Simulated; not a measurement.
# C3N4 (graphitic carbon nitride, triazine, flat): band gap by G0W0 on PBE, part 2 of 2

Aim: the quasiparticle gap of C3N4 (graphitic carbon nitride, triazine, flat), starting from PBE.

PBE, then G0W0 on it, plane waves, PAW. Known limits of the many-body steps: finite bands, screening cutoff and k mesh; no spin-orbit coupling in G0W0; screening cutoff under 40 eV in some runs.

So far. Step 2 (Relaxation): The program's warnings for this run: xc potential rough in thin density. Step 3 (Bands along the symmetry lines): Over mesh and path the gap is 1.639 eV, direct, at k = Γ. The program's warnings for this run: xc potential rough in thin density.

In doubt: masses and optical values from hybrid runs of this build are listed as unsure (in some of the runs), which bears on the screening that GW takes from such a start.

## (4) One-shot GW

G0W0 replaces the xc potential by a self-energy built once from the orbitals of the start. Levels are corrected in the window of bands that the input names, at points of the mesh.

This step: G0W0 on PBE, plane waves, PAW; PAW set soft_1.

The input, input.yaml:

```yaml
crystal:
  lattice:
    - [4.7816677628, 0.0, 0.0]
    - [-2.3908338814, 4.141045755, 0.0]
    - [0.0, 0.0, 23.2]
  atoms:
    - { symbol: C, position: [0.1865246384, 0.8432623192, 0.5] }
    - { symbol: C, position: [0.6567376808, 0.3134753616, 0.5] }
    - { symbol: C, position: [0.6567376808, 0.8432623192, 0.5] }
    - { symbol: "N", position: [0.3368037031, 0.1631962969, 0.5] }
    - { symbol: "N", position: [0.3368037031, 0.6736074062, 0.5] }
    - { symbol: "N", position: [0.8263925938, 0.1631962969, 0.5] }
    - { symbol: "N", position: [0.8333333333, 0.6666666667, 0.5] }
  periodic: [true, true, false]
kpoints:
  mp_grid: { grid: [3, 3, 1] }
hamiltonian:
  xc: pbe
  pseudopotentials: { kind: paw, paw: { folder: soft_1 } }
scf:
  occupations: { method: fixed }
  convergence: { dr2_threshold: 1.0e-10 }
gw:
  n_empty_bands: 546
  ecut_chi: 65.0
  qp_bands: [v2, c2]
  qp_kpoints: band_edges
  screening: { model: contour_deformation }
```

On the command line:

```sh
dft run input.yaml --threads 4 --pin off --max-ram 17510MiB --backend cpu --events-out ev --progress --plain --runs-dir out
```

Numbers of over 12 decimals in the logs are rounded to 6 here.

The log of the run:

```text
[...]
Crystal: 7 atoms, lattice volume = 459.386 Å³
Basis set: ecut = 420 eV, 8879 PW (Γ)
Bands: 23, of which v1, the nominal top of the filled ones, is band 16 counted from 1 (15 counted from 0)
Symmetry: 12 space group operations
[...]
k-points: 3 of 9 (time reversal used)
[...]
SCF iter   1: F=—  HF=-2290.583921 eV  |F-HF|=—  |Δ(HF+E_count)|=         —  Δρ=5.71e-2  dr2=1.31e1  ethr=3.10e-3  ⟨swp⟩=6.7  Hψ=378  notcnv=0  defer=15
[...]
SCF iter  11: F=-2286.259150 eV  HF=-2286.259150 eV  |F-HF|=4.14e-11  |Δ(HF+E_count)|=   3.51e-9  Δρ=1.03e-7  dr2=2.53e-11  ethr=1.00e-12  ⟨swp⟩=17.3  Hψ=626  notcnv=0
SCF 1 converged in 11 iterations: F = -2286.259150 eV  dr2 = 2.53e-11
[...]
G₀W₀ screening: q 1/3
[... further progress lines ...]
[...]
SCF converged after 11 iterations
Free energy (F): -2286.259150 eV
[...]
Internal energy: -2286.259150 eV  (E = F + TS)
E sigma→0 (E₀):  -2286.259150 eV
Fermi energy:    -4.516363 eV
[...]
--- Band table (eV) ---
  k-point 0: bands = [... 12 lower, -8.1523, -7.1659, -4.5164, -4.5164, -2.8779, -2.8779, -0.9264 (-0.9268°), -0.2067 (-0.2222°), ... 3 higher]
  k-point 1: bands = [... 12 lower, -8.3293, -6.7330, -6.3942, -4.8443, -2.3149, -1.3325, 0.0186 (0.0183°), 0.7603 (0.7456°), ... 3 higher]
  k-point 2: bands = [... 12 lower, -7.9726, -7.9239, -6.2090, -5.5850, -2.4985, 0.0330, 1.6274 (1.6273°), 1.7992 (1.7990°), ... 3 higher]
  ° read free of the cell's end (the report's vacuum.weakly_bound_levels)
--- G₀W₀: contour deformation, 6 samples at zero and on the imaginary axis and 1 off it, 9 q-points, 546 empty bands' worth ---
  eigenvalues of the whole cell's RPA ε∞ on this k-mesh (on a slab, of 1 + 4πα/V) = 1.0742, 1.6340, 1.6340; static W/v taken at q = 0 is 0.741852
  gw.qp_kpoints: band_edges: 3 of 3 stored k-points solved, in 1 pass; an edge of the gap read off the rows below is read off those points alone
  `?` marks the rows in doubt; gw_qp.tsv's column doubts and the gw_qp event give each row's grounds
    ik  band        ε_KS         Σx   Σc(E_QP)       V_xc       Z   E_QP_lin       E_QP  E_QP is
     0    15     -4.5164   -24.3382     4.0432   -19.4882  0.7551    -5.3389    -5.3230  root
     0    16     -4.5164   -24.3382     4.0432   -19.4882  0.7551    -5.3389    -5.3230  root
     0    17     -2.8779   -10.3883    -3.1795   -15.3308  0.7800    -1.0435    -1.1149  root
     0    18     -2.8779   -10.3883    -3.1795   -15.3308  0.7800    -1.0435    -1.1149  root
     1    15     -6.3942   -23.9989     4.5574   -18.5521  0.7150    -7.3176    -7.2835  root
     1    16     -4.8443   -24.2774     4.1573   -19.2770  0.7491    -5.7061    -5.6875  root
     1    17     -2.3149   -10.8054    -3.4399   -16.1049  0.7691    -0.3574    -0.4553  root
     1    18     -1.3325   -10.3459    -3.7964   -15.9934  0.7597     0.6492     0.5186  root ?
     2    15     -6.2090   -20.1413     2.0665   -17.5010  0.7584    -6.7887    -6.7827  root
     2    16     -5.5850   -23.7963     4.2766   -18.6326  0.7344    -6.4984    -6.4721  root
     2    17     -2.4985   -10.3651    -3.3549   -15.5509  0.7746    -0.5803    -0.6677  root
     2    18      0.0330   -10.7222    -4.6638   -17.2087  0.7144     2.1096     1.8557  root ?
```

It took 1.8 min on 4 threads of Arm Neoverse V1, shared host; peak memory 4.6 GiB.

This step gave:

| Property | Result |
| --- | --- |
| bands summed | 562 |
| plane waves in the screening matrix | 553 |
| q-points in the mesh | 9 |
| G0W0 gap over the corrected points | 4.208 eV |
| k of the valence top | 0, 0, 0 |
| k of the conduction bottom | 0, 0, 0 |
| starting gap on the mesh | 1.638 eV |
| Z at the valence top | 0.7551 |
| Z at the conduction bottom | 0.7800 |
| least direct G0W0 gap over the corrected points | 4.208 eV |

Over all 3 irreducible mesh points the G0W0 gap is 4.208 eV, direct, at k = Γ. The PBE gap of this run on the mesh is 1.638 eV. The two states that bound the G0W0 gap lie that far apart at the start, so the correction of the gap is 4.208 − 1.638 = +2.570 eV. The start of this run differs from the step before in mesh (6×6×1 and 3×3×1). The program marks 2 of the 12 corrected levels as in doubt (energies apart, Σc rises), neither edge state among them.

Labels follow the order of the start: v1 is the top filled band, c1 the lowest empty one; levels that stay degenerate share a row, the window can cut a multiplet, doubted levels are not marked in this list, bands outside the window were not corrected, and the list may be a part of the corrected levels. The levels before and after the correction (eV, zero at the valence-band top of each column):

```csv
,conduction bottom,valence top
Kohn-Sham,1.64,0.00
G0W0,4.21,0.00
```

```csv
,level,occupation,energy (eV)
Kohn-Sham,Γ v2-v1,2,0.000
Kohn-Sham,Γ c1-c2,0,1.638
G0W0,Γ v2-v1,2,0.000
G0W0,Γ c1-c2,0,4.208
```

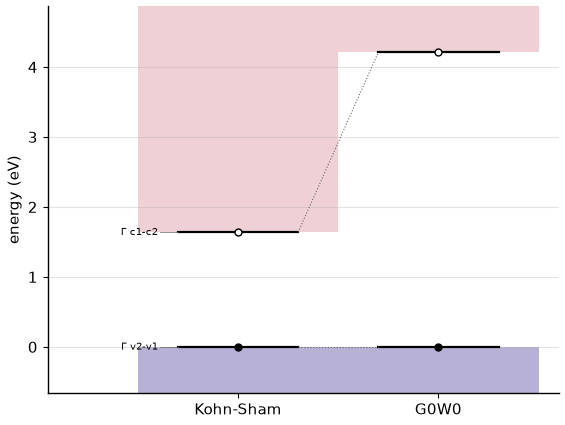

Levels before and after the correction. Shaded: valence and conduction bands. Filled marks are occupied levels, open marks empty ones.

The parts of the quasiparticle energy for the two states that bound the G0W0 gap, in eV on the run's own scale (QP = start + Σx + Σc − Vxc, with Σc at the quasiparticle energy):

```csv
edge,k,band,start,Σx,Σc,Vxc,Z,QP
valence top,Γ,15,−4.516,−24.338,4.043,−19.488,0.755,−5.323
conduction bottom,Γ,17,−2.878,−10.388,−3.179,−15.331,0.780,−1.115
```

## (5) Side by side

Each gap is the least one over the points named; times are wall times on shared hosts, not benchmarks. A G0W0 time includes the run's own self-consistent start. Rows marked * are further runs, not shown as steps, whose inputs differ from the G0W0 step on the same start in the columns given; solver thresholds can differ too. Rows marked ? have an edge level that the program doubts.

```
     level   mesh       files, cutoff  bands summed, screening                          points  gap (eV)  valence top  conduction bottom  least direct gap (eV)     time
       PBE  6×6×1  soft_1 PAW, 420 eV                        -                   mesh and path     1.639            Γ                  Γ                  1.639      6 s
G0W0@PBE*?  3×3×1  soft_1 PAW, 420 eV             105, 19.5 eV   all 3 irreducible mesh points     4.994            Γ                  Γ                  4.994    8.6 s
G0W0@PBE*?  3×3×1  soft_1 PAW, 420 eV               270, 39 eV   all 3 irreducible mesh points     4.384            Γ                  Γ                  4.384     31 s
  G0W0@PBE  3×3×1  soft_1 PAW, 420 eV               562, 65 eV   all 3 irreducible mesh points     4.208            Γ                  Γ                  4.208  1.8 min
 G0W0@PBE*  3×3×1  soft_1 PAW, 420 eV            1020, 97.5 eV   all 3 irreducible mesh points     4.178            Γ                  Γ                  4.178  6.2 min
 G0W0@PBE*  6×6×1  soft_1 PAW, 420 eV               270, 39 eV  6 of 7 irreducible mesh points     4.385            Γ                  Γ                  4.385  1.8 min
```

## (6) Outcome

* PBE gap over mesh and path: 1.639 eV, direct, at k = Γ
* G0W0@PBE gap over all 3 irreducible mesh points: 4.208 eV, direct, at k = Γ
* GW settings: 3×3×1 mesh, 546 empty bands, screening to 65 eV, PAW set soft_1 files
* known limits: finite bands, screening cutoff and k mesh; no spin-orbit coupling in G0W0; screening cutoff under 40 eV in some runs

In words: Over all 3 irreducible mesh points the G0W0 gap is 4.208 eV, direct, at k = Γ. The PBE gap of this run on the mesh is 1.638 eV. The two states that bound the G0W0 gap lie that far apart at the start, so the correction of the gap is 4.208 − 1.638 = +2.570 eV. The valence state moves by −5.323 − (−4.516) = −0.807 eV and the conduction state by −1.115 − (−2.878) = +1.763 eV, on the run's own scale; how far single levels stand from their limit in bands is not shown. Both edges that PBE shows over mesh and path lie at k points where levels were corrected. Levels at other points were not corrected, so a lower G0W0 gap elsewhere in the zone is not ruled out. From 105 bands and 19.5 eV to 1020 bands and 97.5 eV the gap moves by 4.178 − 4.994 = −0.816 eV (rung by rung 4.994, 4.384, 4.208, 4.178 eV); bands and screening cutoff rise together, so their parts are not told apart. An edge row is in doubt in the run with 270 bands, so no limit is drawn and it is not known. With the 6×6×1 mesh in place of the 3×3×1 mesh and all else as in the G0W0@PBE row with 270 bands, the gap differs by 4.385 − 4.384 = +0.001 eV, and that of the start by 1.639 − 1.638 = +0.001 eV. The program doubts an edge level of G0W0@PBE with 270 bands (3×3×1, soft_1 PAW). G0W0 on other starts in this series, not shown as steps and not all at these settings: 5.247 eV on HSE06 (3×3×1, soft_1 PAW, 270 bands, 39 eV). For the G0W0 step: the program marks 2 of the 12 corrected levels as in doubt (energies apart, Σc rises), neither edge state among them. The G0W0 runs are scalar-relativistic. G0W0 is shown with one set of atomic data (soft_1 PAW), so the error from the files is not known here. A screening cutoff under 40 eV is crude: G0W0@PBE with 105 bands at 19.5 eV and G0W0@PBE with 270 bands at 39 eV.

[Paths, hosts, dates, memory and timing lines, banners, echoed tables and standing remarks are left out of the program output.]

[Logs are printed without paths, hosts, clocks, repeated set-up lines and the standing remarks that a program may print on its own settings, such as how far it seeks lower states.]

[Runs of the session that timed out or met a known fault of the program may be left out.]

[Cells called generated may have been cut or substituted from an entry of the Crystallography Open Database or the Materials Project.]

[Hosts, paths, dates, database ids (printed as entryN), source tags and the programs' standing remarks are cut or masked in the printed files.]
